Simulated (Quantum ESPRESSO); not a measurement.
# The (110) face of zinc-blende ZnS (10-atom slab): surface electronic structure, part 3 of 4

Aim: the bands that angle-resolved photoemission would see on the (110) face of zinc-blende ZnS (10-atom slab), and the vacuum level.

Quantum ESPRESSO 7.5; DFT, PBEsol, plane waves, ultrasoft GBRV pseudopotentials, scalar-relativistic.

So far, gap on the k-mesh (eV): step 3 (self-consistent run) 2.38.

## (5) Projected DOS and spectra

projwfc.x splits the states by atom and shell, which the spectra need, since each shell has its own cross section.

The input, projwfc.in:

```
&projwfc
  prefix = 'pes'
  outdir = './tmp'
  filpdos = 'pes'
  ngauss = 0
  degauss = 0.00882
  DeltaE = 0.05
  Emin = -28.68
  Emax = 13.32
/
```

Started as:

```bash
$ OMP_NUM_THREADS=1 mpirun -n 4 projwfc.x -in projwfc.in > projwfc.out
```

The log of the run:

```text
[banner, memory and clock lines left out]
Program PROJWFC v.7.5 starts

          URL

     ./tmp/pes.save/

     IMPORTANT: XC functional enforced from input :
     Exchange-correlation= PBESOL
                           (   1   4  10   8   0   0   0)
     Any further DFT definition will be discarded
     Please, verify this is what you really want

     negative rho (up, down):  1.172E-03 0.000E+00

     Gaussian broadening (read from input): ngauss,degauss=   0    0.008820

     Calling projwave ....
     one sub-group per band group will be used

     linear algebra parallelized on   4 procs

  Problem Sizes
  natomwfc =           85
  nx       =           43
  nbnd     =           78
  nkstot   =           20
  npwx     =         3353
  nkb      =          180

     Atomic states used for projection
     (read from pseudopotential files):

     state #   1: atom   1 (S  ), wfc  1 (l=0 m= 1)
     state #   2: atom   1 (S  ), wfc  2 (l=1 m= 1)
     state #   3: atom   1 (S  ), wfc  2 (l=1 m= 2)
     state #   4: atom   1 (S  ), wfc  2 (l=1 m= 3)
     state #   5: atom   2 (Zn ), wfc  1 (l=0 m= 1)
     state #   6: atom   2 (Zn ), wfc  2 (l=1 m= 1)
     state #   7: atom   2 (Zn ), wfc  2 (l=1 m= 2)
     state #   8: atom   2 (Zn ), wfc  2 (l=1 m= 3)
     state #   9: atom   2 (Zn ), wfc  3 (l=2 m= 1)
     state #  10: atom   2 (Zn ), wfc  3 (l=2 m= 2)
     state #  11: atom   2 (Zn ), wfc  3 (l=2 m= 3)
     state #  12: atom   2 (Zn ), wfc  3 (l=2 m= 4)
     state #  13: atom   2 (Zn ), wfc  3 (l=2 m= 5)
     state #  14: atom   2 (Zn ), wfc  4 (l=0 m= 1)
     state #  15: atom   2 (Zn ), wfc  5 (l=1 m= 1)
     state #  16: atom   2 (Zn ), wfc  5 (l=1 m= 2)
     state #  17: atom   2 (Zn ), wfc  5 (l=1 m= 3)
     state #  18: atom   3 (Zn ), wfc  1 (l=0 m= 1)
     state #  19: atom   3 (Zn ), wfc  2 (l=1 m= 1)
     state #  20: atom   3 (Zn ), wfc  2 (l=1 m= 2)
[...]
state #  31: atom   4 (S  ), wfc  1 (l=0 m= 1)
     state #  32: atom   4 (S  ), wfc  2 (l=1 m= 1)
     state #  33: atom   4 (S  ), wfc  2 (l=1 m= 2)
     state #  34: atom   4 (S  ), wfc  2 (l=1 m= 3)
[...]
state #  48: atom   6 (S  ), wfc  1 (l=0 m= 1)
     state #  49: atom   6 (S  ), wfc  2 (l=1 m= 1)
     state #  50: atom   6 (S  ), wfc  2 (l=1 m= 2)
     state #  51: atom   6 (S  ), wfc  2 (l=1 m= 3)
[...]
state #  65: atom   8 (S  ), wfc  1 (l=0 m= 1)
     state #  66: atom   8 (S  ), wfc  2 (l=1 m= 1)
     state #  67: atom   8 (S  ), wfc  2 (l=1 m= 2)
     state #  68: atom   8 (S  ), wfc  2 (l=1 m= 3)
[...]
state #  74: atom   9 (Zn ), wfc  3 (l=2 m= 2)
     state #  75: atom   9 (Zn ), wfc  3 (l=2 m= 3)
     state #  76: atom   9 (Zn ), wfc  3 (l=2 m= 4)
     state #  77: atom   9 (Zn ), wfc  3 (l=2 m= 5)
     state #  78: atom   9 (Zn ), wfc  4 (l=0 m= 1)
     state #  79: atom   9 (Zn ), wfc  5 (l=1 m= 1)
     state #  80: atom   9 (Zn ), wfc  5 (l=1 m= 2)
     state #  81: atom   9 (Zn ), wfc  5 (l=1 m= 3)
     state #  82: atom  10 (S  ), wfc  1 (l=0 m= 1)
     state #  83: atom  10 (S  ), wfc  2 (l=1 m= 1)
     state #  84: atom  10 (S  ), wfc  2 (l=1 m= 2)
     state #  85: atom  10 (S  ), wfc  2 (l=1 m= 3)

 k =   0.0000000000  0.0000000000  0.0000000000
==== e(   1) =  -125.24228 eV ====
     psi = 0.497*[#   5]+0.497*[#  69]
    |psi|^2 = 1.000
==== e(   2) =  -125.24228 eV ====
     psi = 0.495*[#   5]+0.495*[#  69]+0.003*[#  45]
    |psi|^2 = 1.000
==== e(   3) =  -125.21260 eV ====
     psi = 0.991*[#  35]+0.002*[#  51]+0.001*[#  28]+0.001*[#  62]+0.001*[#  15]
          +0.001*[#  79]
    |psi|^2 = 1.000
==== e(   4) =  -125.09672 eV ====
     psi = 0.497*[#  18]+0.497*[#  52]
    |psi|^2 = 1.000
==== e(   5) =  -125.09672 eV ====
     psi = 0.495*[#  18]+0.495*[#  52]+0.003*[#  45]+0.001*[#  49]
    |psi|^2 = 1.000
==== e(   6) =   -79.65308 eV ====
     psi = 0.338*[#   6]+0.338*[#  70]+0.162*[#   8]+0.162*[#  72]
    |psi|^2 = 1.000
==== e(   7) =   -79.65308 eV ====
     psi = 0.338*[#   6]+0.338*[#  70]+0.162*[#   8]+0.162*[#  72]
    |psi|^2 = 1.000
==== e(   8) =   -79.55381 eV ====
     psi = 0.999*[#  36]
    |psi|^2 = 1.000
==== e(   9) =   -79.54167 eV ====
     psi = 0.338*[#   8]+0.338*[#  72]+0.162*[#   6]+0.162*[#  70]
    |psi|^2 = 1.000
==== e(  10) =   -79.54167 eV ====
     psi = 0.338*[#   8]+0.338*[#  72]+0.162*[#   6]+0.162*[#  70]
    |psi|^2 = 1.000
==== e(  11) =   -79.53712 eV ====
     psi = 0.999*[#  38]
    |psi|^2 = 1.000
==== e(  12) =   -79.53439 eV ====
     psi = 0.999*[#  37]
    |psi|^2 = 1.000
==== e(  13) =   -79.51692 eV ====
     psi = 0.499*[#   7]+0.499*[#  71]
    |psi|^2 = 1.000
==== e(  14) =   -79.51692 eV ====
     psi = 0.499*[#   7]+0.499*[#  71]
    |psi|^2 = 1.000
==== e(  15) =   -79.44318 eV ====
     psi = 0.500*[#  20]+0.500*[#  54]
    |psi|^2 = 1.000
==== e(  16) =   -79.44318 eV ====
     psi = 0.499*[#  20]+0.499*[#  54]
    |psi|^2 = 1.000
[...]
psi = 0.458*[#  21]+0.458*[#  55]+0.042*[#  19]+0.042*[#  53]
[...]
psi = 0.458*[#  21]+0.458*[#  55]+0.042*[#  19]+0.042*[#  53]
[...]
psi = 0.458*[#  19]+0.458*[#  53]+0.042*[#  21]+0.042*[#  55]
[...]
psi = 0.458*[#  19]+0.458*[#  53]+0.042*[#  21]+0.042*[#  55]
[...]
psi = 0.191*[#  48]+0.184*[#  31]+0.184*[#  65]+0.094*[#  44]+0.071*[#  27]
          +0.071*[#  61]+0.033*[#  14]+0.033*[#  78]+0.029*[#   1]+0.029*[#  82]
          +0.020*[#  15]+0.020*[#  79]+0.012*[#  28]+0.012*[#  62]+0.002*[#  11]
          +0.002*[#  75]
[...]
psi = 0.249*[#  31]+0.249*[#  65]+0.115*[#  45]+0.069*[#   1]+0.069*[#  82]
          +0.044*[#  27]+0.044*[#  61]+0.039*[#  14]+0.039*[#  78]+0.014*[#  28]
          +0.014*[#  62]+0.008*[#  41]+0.006*[#  15]+0.006*[#  79]+0.005*[#  11]
          +0.005*[#  30]+0.005*[#  64]+0.005*[#  75]+0.002*[#  22]+0.002*[#  56]
          +0.001*[#  49]+0.001*[#   2]+0.001*[#  83]
[...]
psi = 0.433*[#  48]+0.072*[#   1]+0.072*[#  82]+0.062*[#  31]+0.062*[#  65]
          +0.055*[#  28]+0.055*[#  62]+0.048*[#  47]+0.021*[#  14]+0.021*[#  78]
          +0.014*[#  44]+0.013*[#  39]+0.012*[#  30]+0.012*[#  64]+0.009*[#  24]
          +0.009*[#  58]+0.004*[#  42]+0.003*[#  22]+0.003*[#  56]+0.002*[#  11]
          +0.002*[#  75]+0.001*[#   9]+0.001*[#  15]+0.001*[#  73]+0.001*[#  79]

[...]
psi = 0.241*[#   1]+0.241*[#  82]+0.091*[#  31]+0.091*[#  65]+0.048*[#  48]
          +0.029*[#  30]+0.029*[#  64]+0.027*[#  17]+0.027*[#  81]+0.022*[#  47]
[...]
psi = 0.999*[#  36]
[...]
psi = 0.338*[#   8]+0.338*[#  72]+0.162*[#   6]+0.162*[#  70]
[...]
psi = 0.338*[#   8]+0.338*[#  72]+0.162*[#   6]+0.162*[#  70]
[...]
psi = 0.999*[#  38]
[...]
psi = 0.999*[#  37]
[...]
psi = 0.499*[#   7]+0.499*[#  71]
[...]
psi = 0.499*[#   7]+0.499*[#  71]
[...]
psi = 0.500*[#  20]+0.500*[#  54]
[...]
psi = 0.499*[#  20]+0.499*[#  54]
[...]
psi = 0.458*[#  21]+0.458*[#  55]+0.042*[#  19]+0.042*[#  53]
[...]
psi = 0.458*[#  21]+0.458*[#  55]+0.042*[#  19]+0.042*[#  53]
[...]
+0.002*[#  75]
[...]
+0.002*[#  15]+0.002*[#  79]+0.001*[#  25]+0.001*[#  59]
[...]
+0.001*[#  44]+0.002*[#  59]
[...]
+0.001*[#   4]+0.001*[#  85]
[...]
+0.001*[#  17]+0.001*[#  81]+0.002*[#  83]+0.002*[#  85]
[...]
+0.001*[#  80]
[...]
+0.001*[#  17]+0.001*[#  81]
[...]
+0.002*[#  28]+0.002*[#  47]+0.002*[#  62]
[...]
+0.002*[#  28]+0.002*[#  62]
[...]
+0.001*[#  78]
[...]
+0.001*[#  34]+0.001*[#  62]+0.001*[#  68]
[...]
+0.007*[#  84]+0.004*[#  23]+0.004*[#  57]
[...]
+0.004*[#  23]+0.004*[#  57]+0.003*[#   3]+0.003*[#  84]
[...]
+0.001*[#  61]
[...]
+0.001*[#  47]+0.001*[#  62]+0.001*[#  79]
[...]
+0.001*[#  12]+0.001*[#  76]+0.001*[#  45]
[...]
+0.041*[#  26]+0.041*[#  60]+0.026*[#  13]+0.026*[#  77]
[...]
+0.010*[#  10]+0.010*[#  74]+0.001*[#  50]
[...]
+0.001*[#  12]+0.001*[#  76]
[...]
+0.001*[#   9]+0.001*[#  73]
[...]
+0.001*[#  11]+0.001*[#  75]
[...]
k =   0.0000000000  0.2357021877  0.0000000000
[...]
psi = 0.999*[#  36]
[...]
psi = 0.999*[#  38]
[...]
psi = 0.999*[#  37]
[...]
psi = 0.499*[#   7]+0.499*[#  71]
[...]
psi = 0.499*[#   7]+0.499*[#  71]
[...]
psi = 0.500*[#  20]+0.500*[#  54]
[...]
psi = 0.499*[#  20]+0.499*[#  54]
[...]
k =   0.0000000000 -0.3535532815  0.0000000000
[...]
psi = 0.338*[#   6]+0.338*[#  70]+0.162*[#   8]+0.162*[#  72]
[...]
psi = 0.338*[#   6]+0.338*[#  70]+0.162*[#   8]+0.162*[#  72]
[...]
psi = 0.999*[#  36]
[...]
psi = 0.338*[#   8]+0.338*[#  72]+0.162*[#   6]+0.162*[#  70]
[...]
psi = 0.338*[#   8]+0.338*[#  72]+0.162*[#   6]+0.162*[#  70]
[...]
psi = 0.999*[#  38]
[...]
psi = 0.999*[#  37]
[...]
psi = 0.499*[#   7]+0.499*[#  71]
[...]
psi = 0.499*[#   7]+0.499*[#  71]
[...]
psi = 0.499*[#  20]+0.499*[#  54]
[...]
psi = 0.500*[#  20]+0.500*[#  54]
[...]
psi = 0.458*[#  21]+0.458*[#  55]+0.042*[#  19]+0.042*[#  53]
[...]
psi = 0.458*[#  21]+0.458*[#  55]+0.042*[#  19]+0.042*[#  53]
[...]
psi = 0.458*[#  19]+0.458*[#  53]+0.042*[#  21]+0.042*[#  55]
[...]
psi = 0.458*[#  19]+0.458*[#  53]+0.042*[#  21]+0.042*[#  55]
[...]
+0.004*[#  67]+0.002*[#  16]+0.002*[#  80]
[...]
+0.005*[#  57]+0.002*[#   3]+0.002*[#  84]
[...]
+0.001*[#  23]+0.001*[#  46]+0.001*[#  57]
[...]
[... cut ...]
.072*[#  57]+0.039*[#   3]+0.039*[#  84]+0.033*[#  26]
[...]
+0.001*[#  80]
[...]
+0.014*[#  73]
[...]
+0.002*[#  82]+0.001*[#  16]+0.001*[#  80]
[...]
+0.001*[#  79]
[...]
+0.002*[#   1]+0.002*[#  82]+0.002*[#  27]+0.002*[#  61]
[...]
+0.005*[#  67]+0.005*[#  80]+0.001*[#   4]+0.001*[#  85]
[...]
+0.001*[#  83]
[...]
+0.002*[#  80]
[...]
+0.002*[#  12]+0.002*[#  76]
[...]
+0.004*[#  57]+0.002*[#  32]+0.002*[#  42]+0.002*[#  66]
[...]
+0.005*[#  34]+0.005*[#  68]+0.001*[#  45]
[...]
+0.002*[#  80]
[...]
+0.004*[#  32]+0.004*[#  66]+0.002*[#  12]+0.002*[#  76]
[...]
+0.002*[#  13]+0.002*[#  77]+0.001*[#   2]+0.001*[#  83]
[...]
+0.001*[#  29]+0.001*[#  63]
[...]
+0.006*[#  56]+0.004*[#  43]
[...]
+0.002*[#  59]+0.002*[#  48]+0.001*[#  28]+0.001*[#  62]
[...]
+0.001*[#  64]+0.001*[#  67]
[...]
+0.002*[#  68]+0.001*[#  26]+0.001*[#  60]
[...]
+0.004*[#  79]+0.002*[#  35]+0.002*[#  23]+0.002*[#  57]
[...]
+0.002*[#  52]+0.002*[#   1]+0.002*[#  82]
[...]
+0.001*[#  23]+0.001*[#  57]+0.001*[#  69]
[...]
==== e(  72) =     4.53096 eV ====
     psi = 0.277*[#  44]+0.104*[#  50]+0.078*[#  14]+0.078*[#  78]+0.045*[#   3]
[...]
+0.002*[#  75]+0.001*[#  35]
    |psi|^2 = 0.928
==== e(  73) =     4.55307 eV ====
     psi = 0.247*[#  27]+0.247*[#  61]+0.073*[#  51]+0.045*[#   2]+0.045*[#  83]
[...]
+0.002*[#  52]
    |psi|^2 = 0.906
==== e(  74) =     5.13686 eV ====
     psi = 0.160*[#  28]+0.160*[#  62]+0.128*[#  16]+0.128*[#  80]+0.065*[#   1]
[...]
+0.001*[#  13]+0.001*[#  77]
    |psi|^2 = 0.836
==== e(  75) =     5.95933 eV ====
     psi = 0.129*[#  16]+0.129*[#  80]+0.104*[#  30]+0.104*[#  64]+0.055*[#  46]
[...]
+0.017*[#   2]+0.017*[#  83]+0.011*[#  27]+0.011*[#  61]+0.011*[#  51]
          +0.003*[#  28]+0.003*[#  62]+0.001*[#  18]+0.001*[#  52]
    |psi|^2 = 0.761
==== e(  76) =     6.00260 eV ====
     psi = 0.271*[#  45]+0.163*[#  15]+0.163*[#  79]+0.045*[#  29]+0.045*[#  63]
          +0.031*[#  14]+0.031*[#  78]+0.013*[#  31]+0.013*[#  65]+0.009*[#  32]
          +0.009*[#  66]+0.007*[#  17]+0.007*[#  81]+0.003*[#  34]+0.003*[#  68]
          +0.001*[#   5]+0.001*[#  69]
    |psi|^2 = 0.819
==== e(  77) =     6.45176 eV ====
     psi = 0.111*[#  30]+0.111*[#  64]+0.091*[#  16]+0.091*[#  80]+0.078*[#  33]
          +0.078*[#  67]+0.074*[#  46]+0.019*[#   1]+0.019*[#  82]+0.014*[#  51]
          +0.009*[#  28]+0.009*[#  62]+0.004*[#  48]+0.003*[#   4]+0.003*[#  85]
          +0.001*[#  27]+0.001*[#  61]
    |psi|^2 = 0.722
==== e(  78) =     6.82755 eV ====
     psi = 0.163*[#  47]+0.119*[#  29]+0.119*[#  63]+0.037*[#  31]+0.037*[#  65]
          +0.022*[#  14]+0.022*[#  78]+0.020*[#  34]+0.020*[#  68]+0.017*[#  44]
          +0.008*[#  17]+0.008*[#  81]+0.006*[#  32]+0.006*[#  66]+0.003*[#  50]
          +0.002*[#   3]+0.002*[#  84]+0.001*[#  35]+0.001*[#   5]+0.001*[#  69]

    |psi|^2 = 0.615

 k =  -0.5000000000  0.1178510938  0.0000000000
==== e(   1) =  -125.24227 eV ====
     psi = 0.496*[#   5]+0.496*[#  69]+0.002*[#   3]+0.002*[#  84]+0.001*[#  29]
          +0.001*[#  63]
    |psi|^2 = 1.000
```

It took 2.9 s on 4 MPI ranks of Intel Xeon 6975P-C (Granite Rapids), shared host.

Numbers from this step:

```yaml
zero_of_energy: valence-band maximum
gap_from_the_dos_mesh: 2.385 eV
share_of_occupied_states_in_no_projected_shell: 0.0024 of the occupied states in the window
```

The DOS has structure finer than the step of the table below, so its rows give means over 2 eV, whole bins alone (the curve runs from -14.8 to 6.08 eV). Peaks (eV: height): total -11.6: 9.62, -5.9: 69.2, -1.1: 11.2, 4.5: 8.91; Zn 3d -5.9: 67.3; S 3p -6.3: 4.87, -2.2: 6.19, -1.1: 8.8, -0.6: 7.24; S 3s -12.0: 6.30, -11.6: 6.80, 3.9: 1.05; Zn 4p -11.6: 1.87, 3.8: 3.56, 4.4: 3.02, 5.1: 2.26.

DOS against E, zero at the valence-band maximum; means over each step; values in states/eV/cell:

```csv
E (eV),total,Zn 3d,S 3p,S 3s,Zn 4p,Zn 4s
-12,4.93,0.222,0.0250,3.36,0.987,0.326
-10,0,0,0,0,0,0
-8,0,0,0,0,0,0
-6,25.1,23.3,1.26,0.0963,0.227,0.250
-4,4.21,0.683,2.06,0.167,0.352,0.930
-2,7.65,0.541,5.45,0.138,1.16,0.315
0,3.02,0.203,2.54,0.0229,0.209,0.0222
2,0.149,0.00148,0.0224,0.0278,0.0480,0.0428
4,5.52,0.0331,1.01,0.517,1.92,1.52
```

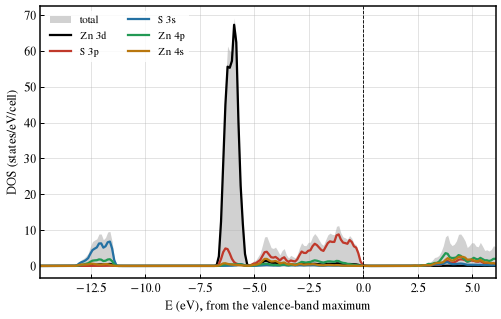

DOS against E.

This run's widths, added to any smearing of the DOS itself: Gaussian 0.2 eV, Lorentzian 0.05 eV plus 0.05 an eV of depth. The intensity by binding energy, zero at the valence-band maximum; values in % of the maximum within 13 eV:

```csv
binding energy (eV),21.2 eV,40.8 eV,1486.7 eV,2984.3 eV,8047.8 eV
0,11.3,0.867,0.929,1.22,1.32
2,64.6,4.51,5.33,8.17,12.6
4,30.5,5.38,6.50,11.5,26.6
6,90.6,99.3,99.3,99.3,59.6
8,2.00,1.84,1.89,2.21,2.38
10,0.525,0.875,1.05,2.20,5.04
12,-,9.54,13.4,37.4,99.6
14,-,0.617,0.860,2.26,5.93
```

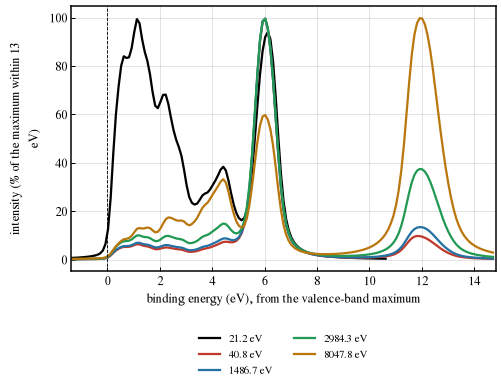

Intensity against binding energy.

Maxima picked by a test of local sharpness, so broad peaks and shoulders can be missing; peaks within 0.45 eV of a curve's cut are left out. Valence peaks, by row:

```csv
photon energy (eV),binding energy (eV),height (% of the maximum within 13 eV),main shell,its share (%)
21.2,6.098,94.03,Zn 3d,69.92
21.2,4.398,38.4,S 3p,89.27
21.2,2.198,68.67,S 3p,95.64
21.2,1.148,100,S 3p,97.11
21.2,0.6482,84.22,S 3p,97.92
40.8,11.85,9.812,S 3s,88.92
40.8,5.998,100,Zn 3d,98.57
40.8,2.248,5.074,S 3p,53.06
40.8,1.148,6.434,S 3p,66.08
1487,11.95,13.48,S 3s,88.85
1487,5.998,100,Zn 3d,98.03
1487,4.498,8.857,Zn 3d,56.07
1487,2.248,6.069,S 3p,48.84
1487,1.148,7.038,S 3p,62.57
2984,11.95,37.54,S 3s,92.31
2984,5.998,100,Zn 3d,95.67
2984,4.448,14.99,Zn 4s,41.28
2984,2.298,9.881,S 3p,38.56
2984,1.198,10.12,S 3p,57.04
8048,11.95,100,S 3s,93.04
8048,5.998,59.93,Zn 3d,82.06
8048,4.398,33.25,Zn 4s,72.45
8048,2.348,17.49,Zn 4s,44.67
8048,1.548,13.33,Zn 4s,34.42
```

The intensity has structure finer than the step of the table below, so its rows give means over 1 eV, whole bins alone (the curve runs from -14.8 to 1.38 eV). Peaks (eV: height): S K-beta -1.1: 99.8; S K-beta, E along x -6.2: 32.3, -1.3: 87.3; S K-beta, E along y -1.1: 103; S K-beta, E along z -1.1: 112; S L2,3 -11.9: 99.8.

Shapes are the site's partial DOS without matrix elements, which overweights lines from ligand s bands. Intensity against emission energy less the core level's binding energy, zero at the valence-band maximum; means over each step; values in % of the unpolarised maximum:

```csv
emission energy less the core level's binding energy (eV),S K-beta,"S K-beta, E along x","S K-beta, E along y","S K-beta, E along z","S L2,3",Zn L-alpha
-14,0.426,0.426,0.419,0.432,6.25,0.544
-13,0.621,0.594,0.597,0.673,34.3,0.894
-12,0.923,0.793,0.851,1.13,89.7,1.48
-11,0.956,0.906,0.910,1.05,28.3,1.51
-10,1.15,1.21,1.16,1.09,5.15,1.93
-9,1.75,1.89,1.79,1.55,2.17,3.35
-8,3.39,3.77,3.56,2.84,1.26,7.75
-7,12.1,14.0,13.2,9.28,1.07,32.0
-6,24.1,27.3,24.7,20.2,3.72,86.6
-5,24.1,27.3,24.8,20.2,3.40,30.7
-4,36.7,41.3,34.5,34.3,4.83,9.59
-3,47.8,51.1,46.6,45.6,4.78,4.97
-2,79.7,80.8,76.5,81.8,3.64,3.64
-1,93.9,77.8,96.0,108,2.38,2.94
0,38.5,28.9,39.9,46.8,0.565,1.55
```

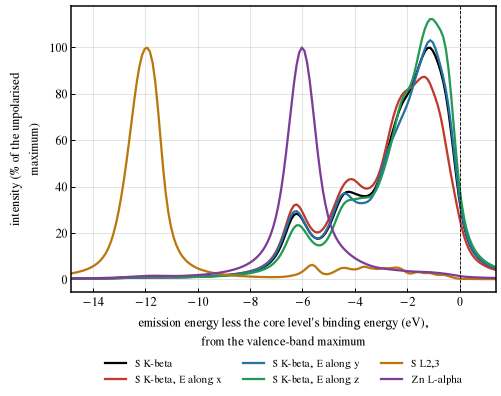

Intensity against emission energy less the core level's binding energy.

Window up to 6.1 eV. Shell moments, by row:

```csv
element,shell,occupied states an atom,centre of occupied part (eV),rms width of occupied part (eV),centre up to the window's top (eV),rms width up to the window's top (eV)
Zn,4p,1.177,-5.848,4.649,-0.5241,6.186
Zn,4s,0.744,-5.531,3.443,-0.05869,5.572
S,3s,1.532,-11.12,2.733,-8.77,6.089
S,3p,4.536,-2.473,1.838,-1.599,2.92
Zn,3d,9.966,-5.894,1.035,-5.876,1.12
```

The spectra weight each projected shell by its atomic cross section (Dirac–Hartree–Slater) and angular factor, for linear light with the analyser at 0° from the polarisation. Broadening, on top of any smearing of the DOS itself: a Gaussian of 0.2 eV and a Lorentzian of 0.05 eV plus 0.05 times the binding energy (full widths). Each atom is damped by exp[−depth/(λ cos θ)], θ = 0° from the normal, λ from the universal curve. Curves are cut 10 eV under the photon energy, above any shell that the free atom's threshold puts out of reach, or at the lower edge of the window: 10.7 eV at 21.2 eV, 14.8 eV at 40.8 eV, 14.8 eV at 1486.7 eV, 14.8 eV at 2984.3 eV and 14.8 eV at 8047.8 eV. Dipole terms alone, which is rough above 3 keV; no background, satellites or final-state effects.

How the area divides among the shells (%):

```csv
shell,21.2 eV,40.8 eV,1486.7 eV,2984.3 eV,8047.8 eV
Zn 4p,1.5,0.4,1.0,1.6,1.6
Zn 4s,0.2,1.2,3.0,7.8,20.2
S 3s,0.0,11.6,15.0,31.4,56.2
S 3p,76.8,8.2,8.2,7.8,4.4
Zn 3d,21.5,78.7,72.9,51.4,17.7
```

(Part 3 of 4 ends here.)

[Logs are printed without paths, hosts, clocks, repeated set-up lines and the standing remarks that a program may print on its own settings, such as how far it seeks lower states.]

[Hosts, paths, dates, database ids (printed as entryN), source tags and the programs' standing remarks are cut or masked in the printed files.]

[Maps of the electrostatic potential energy from the unnamed code leave out the sawtooth potential of an applied field or a dipole correction, so their vacuum need not be flat; work functions include it.]
